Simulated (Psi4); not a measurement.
**Run report: SiH$_{2}$F (charge −1), property calculation**

The run: property calculation of SiH$_{2}$F, charge −1, SMILES F[SiH2-]. Method and program: TPSSh/6-311G**, RKS, ddPCM solvent carbon tetrachloride (Psi4 1.11).

The geometry comes from this level: GFN2-xTB.

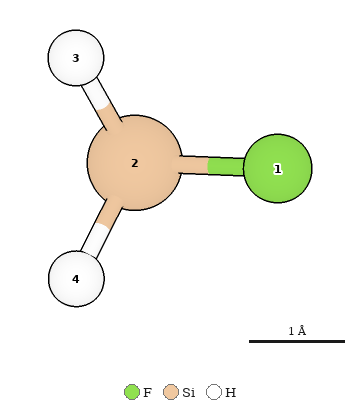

**Figure 1.** The input geometry (ball-and-stick view, seen on its broad side; atoms are numbered from 1 in the order of the input). Bond lengths as drawn: F–Si 1.72 Å and H–Si 1.53 Å.

Input file (run.py)
```python
import psi4

psi4.set_memory(1600000000)
psi4.set_num_threads(1)
psi4.set_output_file('fh2si.out', False)

m = psi4.geometry("""
-1 1
F      2.31345941     1.30551729    -0.72540917
Si    -0.21544768    -0.73999785    -0.83161178
H     -2.24000576     1.24406340    -0.27075996
H      0.14199402    -1.80958284     1.82776200
units au
symmetry c1
""")

psi4.set_options(dict(scf_type='direct', ddx=True, ddx_model='pcm', ddx_solvent='carbontetrachloride', ddx_radii_set='uff'))

e, wfn = psi4.energy("tpssh/6-311G**", return_wfn=True)
psi4.oeprop(wfn, "DIPOLE", "WIBERG_LOWDIN_INDICES")
print(f'total energy {e:.8f} hartree = {e * 27.211386:.5f} eV')
```

Hardware: 1 thread of Intel Xeon (Granite Rapids), 64 GiB of memory available, shared host.

Launch command:
```bash
python run.py
```

The program's output
```
Psi4 1.11 release

  PCM or DDX continuum solvation does not make use of molecular symmetry: further calculations in C1 point group.

   => Loading Basis Set <=

    Name: 6-311G**
    Role: ORBITAL
    Keyword: BASIS

         ---------------------------------------------------------
                                   SCF
                              RKS Reference
                        1 Threads,   1525 MiB Core
         ---------------------------------------------------------

  ==> Geometry <==

    Molecular point group: c1
    Full point group: C1

    Geometry (in Bohr), charge = -1, multiplicity = 1:

       Center              X                  Y                   Z               Mass
    ------------   -----------------  -----------------  -----------------  -----------------
         F            1.582507669884     1.233464563245    -0.001227451542    18.998403162730
         SI          -0.946399420116    -0.812050576755    -0.107430061542    27.976926534650
         H           -2.970957500116     1.172010673245     0.453421758458     1.007825032230
         H           -0.588957720116    -1.881635566755     2.551943718458     1.007825032230

  Running in c1 symmetry.

  Rotational constants: A =      3.74632  B =      0.45778  C =      0.44596 [cm^-1]
  Rotational constants: A = 112311.71080  B =  13723.83199  C =  13369.49929 [MHz]
  Nuclear repulsion =   52.569450698594501

  Charge       = -1
  Multiplicity = 1
  Electrons    = 26
  Nalpha       = 13
  Nbeta        = 13

  ==> Algorithm <==

  SCF Algorithm Type is DIRECT.
  DIIS enabled.
  MOM disabled.
  Fractional occupation disabled.
  Guess Type is SAD.
  Energy threshold   = 1.00e-06
  Density threshold  = 1.00e-06
  Integral threshold = 1.00e-12

  ==> Primary Basis <==

  Basis Set: 6-311G**
    Blend: 6-311G**
    Number of shells: 28
    Number of basis functions: 56
    Number of Cartesian functions: 58
    Spherical Harmonics?: true
    Max angular momentum: 2

  ==> DFT Potential <==

   => LibXC <=

    Version 7.1.2

   => Composite Functional: TPSSH <=

    TPSSh Hyb-GGA Exchange-Correlation Functional

    Deriv               =              1
    GGA                 =           TRUE
    Meta                =           TRUE

    Exchange Hybrid     =           TRUE
    MP2 Hybrid          =          FALSE

   => Exchange Functionals <=

    0.9000   Tao, Perdew, Staroverov & Scuseria

   => Exact (HF) Exchange <=

    0.1000               HF

   => Correlation Functionals <=

    1.0000   Tao, Perdew, Staroverov & Scuseria

   => LibXC Density Thresholds  <==

    XC_HYB_MGGA_XC_TPSSH:  1.00E-15

   => Molecular Quadrature <=

    Radial Scheme          =       TREUTLER
    Pruning Scheme         =           NONE
    Nuclear Scheme         =       TREUTLER

    Blocking Scheme        =         OCTREE
    BS radius alpha        =              1
    Pruning alpha          =              1
    Radial Points          =             75
    Spherical Points       =            302
    Total Points           =          87765
    Total Blocks           =            694
    Max Points             =            256
    Max Functions          =             56
    Weights Tolerance      =       1.00E-15

   => Loading Basis Set <=

    Name: (6-311G** AUX)
    Role: JKFIT
    Keyword: DF_BASIS_SCF

  +----------------------------------------------------------------+
  |                                                                |
  |                        888      888 Y8b    d8Y                 |
  |                        888      888  Y8b  d8Y                  |
  |                        888      888   Y8888Y                   |
  |                    .d88888  .d88888    Y88Y                    |
  |                   d88  888 d88  888    d88b                    |
  |                   888  888 888  888   d8888b                   |
  |                   Y88b 888 Y88b 888  d8Y  Y8b                  |
  |                     Y88888   Y88888 d8Y    Y8b                 |
  |                                                                |
  |                              |
  |                         Version: 0.7.0                         |
  |                                                                |
  +----------------------------------------------------------------+
    enable_fmm              = True
    eta                     = 0.1
    fmm_local_lmax          = 6
    fmm_multipole_lmax      = 9
    incore                  = False
    jacobi_n_diis           = 20
    lmax                    = 9
    logfile                 =
    maxiter                 = 100
    n_lebedev               = 302
    n_proc                  = 1
    shift                   = 0.0
    solvent_kappa           = 0.0
    solvent_epsilon         = 2.228
    solvent_epsilon_optical = 2.129
    tol                     = 1e-08

    DDX numerical integration setup:

    dft_block_scheme     = ATOMIC
    dft_nuclear_scheme   = BECKE
    dft_pruning_scheme   = ROBUST
    dft_radial_points    = 35
    dft_radial_scheme    = BECKE
    dft_spherical_points = 110

    Cavity sphere setup (in Angstrom):

    Charge       X            Y            Z          Radius
    ------   ----------   ----------   ----------   ----------
      9.00     0.837427     0.652721    -0.000650     1.850200
     14.00    -0.500813    -0.429719    -0.056850     2.362250
      1.00    -1.572163     0.620201     0.239940     1.587300
      1.00    -0.311663    -0.995719     1.350430     1.587300

    Cavity sphere setup (in Bohr):

    Charge       X            Y            Z          Radius
    ------   ----------   ----------   ----------   ----------
      9.00     1.582508     1.233465    -0.001227     3.496371
     14.00    -0.946399    -0.812051    -0.107430     4.464006
      1.00    -2.970958     1.172011     0.453422     2.999562
      1.00    -0.588958    -1.881636     2.551944     2.999562

  Starting with a DF guess...

  ==> Integral Setup <==

  DFHelper Memory: AOs need 0.007 GiB; user supplied 0.840 GiB.
  SCF_SUBTYPE=INCORE selected. In-core MEM_DF algorithm will be used.
  Using in-core AOs.

  ==> MemDFJK: Density-Fitted J/K Matrices <==

    J tasked:                   Yes
    K tasked:                   Yes
    wK tasked:                   No
    Memory [MiB]:               859
    Algorithm:                 Core
    Schwarz Cutoff:           1E-12
    Mask sparsity (%):       1.0204
    Fitting Condition:        1E-10

   => Auxiliary Basis Set <=

  Basis Set: (6-311G** AUX)
    Blend: CC-PVTZ-JKFIT
    Number of shells: 82
    Number of basis functions: 260
    Number of Cartesian functions: 311
    Spherical Harmonics?: true
    Max angular momentum: 4

  Cached 100.0% of DFT collocation blocks in 0.278 [GiB].

  Minimum eigenvalue in the overlap matrix is 1.5856931752E-02.
  Reciprocal condition number of the overlap matrix is 3.6349778248E-03.
    Using symmetric orthogonalization.

  ==> Pre-Iterations <==

  SCF Guess: Superposition of Atomic Densities via on-the-fly atomic UHF (no occupation information).

   -------------------------
    Irrep   Nso     Nmo
   -------------------------
     A         56      56
   -------------------------
    Total      56      56
   -------------------------

  ==> Iterations <==

                           Total Energy        Delta E     RMS |[F,P]|

   @DF-RKS iter SAD:  -390.07708042575638   -3.90077e+02   0.00000e+00
   @DF-RKS iter   1:  -390.54596840248155   -4.68888e-01   1.01271e-02 DIIS/ADIIS
   @DF-RKS iter   2:  -390.50965181182391    3.63166e-02   1.30376e-02 DIIS/ADIIS
   @DF-RKS iter   3:  -390.66376790013243   -1.54116e-01   2.64042e-03 DIIS/ADIIS
   @DF-RKS iter   4:  -390.67157344540226   -7.80555e-03   2.61434e-04 DIIS/ADIIS
   @DF-RKS iter   5:  -390.67163605117582   -6.26058e-05   5.61216e-05 DIIS
   @DF-RKS iter   6:  -390.67164173967564   -5.68850e-06   7.63063e-06 DIIS
   @DF-RKS iter   7:  -390.67164185409405   -1.14418e-07   1.08494e-06 DIIS
   @DF-RKS iter   8:  -390.67164185670958   -2.61554e-09   2.60403e-07 DIIS

  DF guess converged.

  ==> DirectJK: Integral-Direct J/K Matrices <==

    J tasked:                  Yes
    K tasked:                  Yes
    wK tasked:                  No
    Integrals threads:           1
    Screening Type:           CSAM
    Screening Cutoff:        1E-12
    Incremental Fock:           No

   @RKS iter   9:  -390.67161938848801   -3.90672e+02   2.52371e-06 DIIS
   @RKS iter  10:  -390.67161940247189   -1.39839e-08   3.43590e-07 DIIS
  Energy and wave function converged.

  ==> Post-Iterations <==

   Electrons on quadrature grid:
      Ntotal   =   26.0000051040 ; deviation = 5.104e-06

    Orbital Energies [Eh]
    ---------------------

    Doubly Occupied:

       1A    -65.841017     2A    -24.405674     3A     -5.076778
       4A     -3.427409     5A     -3.424063     6A     -3.420814
       7A     -0.977706     8A     -0.372886     9A     -0.265200
      10A     -0.255309    11A     -0.234957    12A     -0.176078
      13A     -0.067197

    Virtual:

      14A      0.093066    15A      0.139003    16A      0.169063
      17A      0.243080    18A      0.243763    19A      0.334947
      20A      0.403607    21A      0.448242    22A      0.554054
      23A      0.691207    24A      0.697090    25A      0.729382
      26A      0.945316    27A      0.950492    28A      1.175695
      29A      1.180985    30A      1.184807    31A      1.245484
      32A      1.258715    33A      1.266611    34A      1.517542
      35A      1.559387    36A      1.601529    37A      1.724526
      38A      1.927737    39A      2.032102    40A      2.188766
      41A      2.745540    42A      2.747372    43A      3.951201
      44A      3.952284    45A      3.984632    46A      3.993012
      47A      4.170747    48A      5.629483    49A      6.228810
      50A      6.232727    51A      6.299742    52A     11.395742
      53A     11.418864    54A     11.446222    55A     67.092926
      56A    141.297722

    Final Occupation by Irrep:
              A
    DOCC [    13 ]
    NA   [    13 ]
    NB   [    13 ]

  @RKS Final Energy:  -390.67161940247189

   => Energetics <=

    Nuclear Repulsion Energy =             52.5694506985945011
    One-Electron Energy =                -653.3511405129326022
    Two-Electron Energy =                 239.4211748145924332
    DFT Exchange-Correlation Energy =     -29.2569048651417347
    Empirical Dispersion Energy =           0.0000000000000000
    VV10 Nonlocal Energy =                  0.0000000000000000
    DD Solvation Energy =                 -0.0541995375845811
    Total Energy =                       -390.6716194024719471

Computation Completed

Properties will be evaluated at   0.000000,   0.000000,   0.000000 [a0]

Properties computed using the SCF density matrix

 Multipole Moments:

 ------------------------------------------------------------------------------------
     Multipole            Electronic (a.u.)      Nuclear  (a.u.)        Total (a.u.)
 ------------------------------------------------------------------------------------

 L = 1.  Multiply by 2.5417464519 to convert [e a0] to [Debye]
 Dipole X            :          2.9245645           -2.5669381            0.3576265
 Dipole Y            :          1.3290998           -0.9771519            0.3519479
 Dipole Z            :         -1.3831164            1.4902976            0.1071811
 Magnitude           :                                                    0.5130807

 ------------------------------------------------------------------------------------

	total time  =          5 seconds =       0.08 minutes

Properties will be evaluated at   0.000000,   0.000000,   0.000000 [a0]
OEProp: No title given, name of density matrix used for the following properties is 'SCF density'

 Multipole Moments:

 ------------------------------------------------------------------------------------
     Multipole            Electronic (a.u.)      Nuclear  (a.u.)        Total (a.u.)
 ------------------------------------------------------------------------------------

 L = 1.  Multiply by 2.5417464519 to convert [e a0] to [Debye]
 Dipole X            :          2.9245645           -2.5669381            0.3576265
 Dipole Y            :          1.3290998           -0.9771519            0.3519479
 Dipole Z            :         -1.3831164            1.4902976            0.1071811
 Magnitude           :                                                    0.5130807

 ------------------------------------------------------------------------------------

  Wiberg Bond Indices using Orthogonal Lowdin Orbitals:

  Irrep: 1 Size: 4 x 4

                 1                   2                   3                   4

    1     0.00000000000000     0.99388400272081     0.03395870298060     0.03395449140428
    2     0.99388400272081     0.00000000000000     0.98171843320700     0.98190597206711
    3     0.03395870298060     0.98171843320700     0.00000000000000     0.01735321419366
    4     0.03395449140428     0.98190597206711     0.01735321419366     0.00000000000000

  Atomic Valences:

 #  #
 Irrep: 1
      1:    1.061797197105687
      2:    2.957508407994913
      3:    1.033030350381255
      4:    1.033213677665045
```

Standard output
```
total energy -390.67161940 hartree = -10630.71623 eV
```

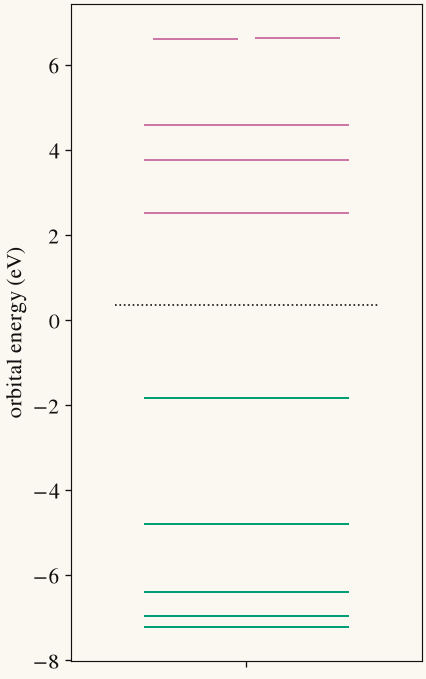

**Figure 2.** Orbital energies near the frontier; the dotted line parts filled from empty levels, and levels within 0.02 eV of each other stand side by side. Highest filled −1.83 eV, lowest empty 2.53 eV, 4.36 eV apart.

Results in brief

```json
{"quantity": "outcome", "value": "converged"}
{"quantity": "total energy", "value": "−390.671619 hartree"}
{"quantity": "solvation energy", "value": "−0.054200 hartree"}
{"quantity": "basis functions", "value": "56"}
{"quantity": "HOMO", "value": "−1.83 eV"}
{"quantity": "LUMO", "value": "2.53 eV"}
{"quantity": "wall time", "value": "5.7 s"}
{"quantity": "peak memory", "value": "0.5 GiB"}
```
